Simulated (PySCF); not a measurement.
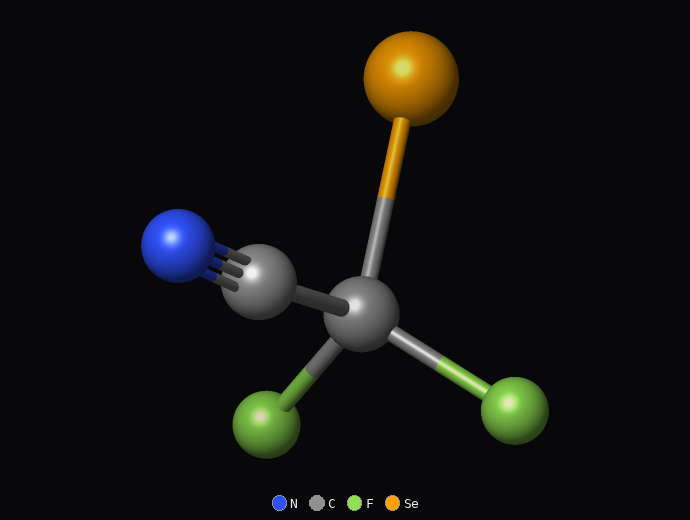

The species has charge −1 and is a spin singlet. The computed structure is the end point of a GFN2-xTB optimisation. No frequency run is at hand to confirm it as a minimum. Level of theory: PBE0/def2-SVPD, gas phase (PySCF 2.14.0).

**Give the mean static polarisability at this level.**

76.9 bohr³.

**Estimate the HOMO energy (Kohn–Sham orbital).**

−1.37 eV.

The geometry is semi-empirical. Around Se such bond lengths and angles can be off by a tenth of an ångström or more and by several degrees, and values that hang on the shape move with them.

Time and hardware: the TDDFT PBE0/def2-SVPD run behind this (6 atoms in its input) took 14 s of wall time on one thread of Intel Xeon Platinum 8488C, with a peak memory of 0.61 GiB. The host was shared with other jobs, which can slow a run.
